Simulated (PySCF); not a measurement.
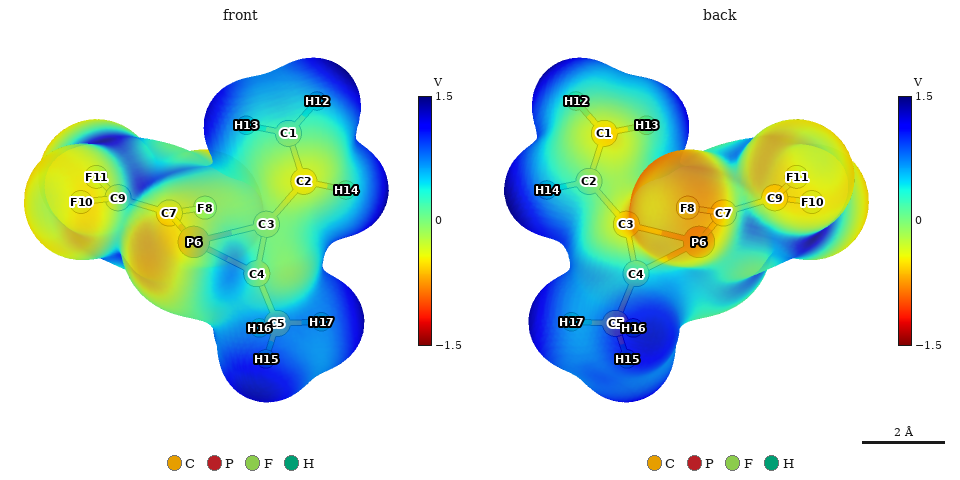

The picture shows: C₇H₆F₃P (SMILES C=CC1=C(C)P1C(F)=C(F)F). The electrostatic potential painted on the density surface at 0.004 e/bohr³, seen from the front and from behind; red is negative and blue positive.

Geometry: GFN2-xTB.

Theory: PBE0/pcSseg-1, SCF density, gas phase, non-relativistic (PySCF).

The calculation's input:

```
{"job": {"kind": "nmr", "xc": "PBE0", "basis": "pcSseg-1"}, "charge": 0, "multiplicity": 1}
C      0.807825     2.287472    -1.619796
C      0.849126     0.964222    -1.740678
C      0.767449     0.088125    -0.622373
C      0.707910    -1.136793    -0.141938
C      0.658928    -2.579262    -0.391799
P      0.680470     0.105288     1.220260
C     -1.165099     0.252912     1.393099
F     -1.945776    -0.182761     0.382297
C     -1.739166     0.763806     2.475864
F     -1.025299     1.208578     3.505180
F     -3.037437     0.912371     2.706322
H      0.860422     2.940583    -2.472845
H      0.715015     2.751285    -0.650477
H      0.937878     0.484758    -2.708046
H      1.430059    -3.089692     0.185091
H     -0.308662    -2.972793    -0.078137
H      0.799359    -2.786070    -1.451936
```

Launched as:

```sh
OMP_NUM_THREADS=1 python probes_run.py task.json out
```

Q: Where is the surface potential most negative and most positive?

A: The most negative region (about −0.8 V) lies over F8, the most positive (about +1.4 V) over C9, H12 and H14.

Q: How polar is the molecule by this calculation?

A: Its dipole moment is 2.60 D.

Cost: the PBE0/pcSseg-1 NMR shielding run behind this (17 atoms in its input) needed 61 s on one thread of Intel Xeon Platinum 8488C, with a peak memory of 0.98 GiB. The host was shared with other jobs.
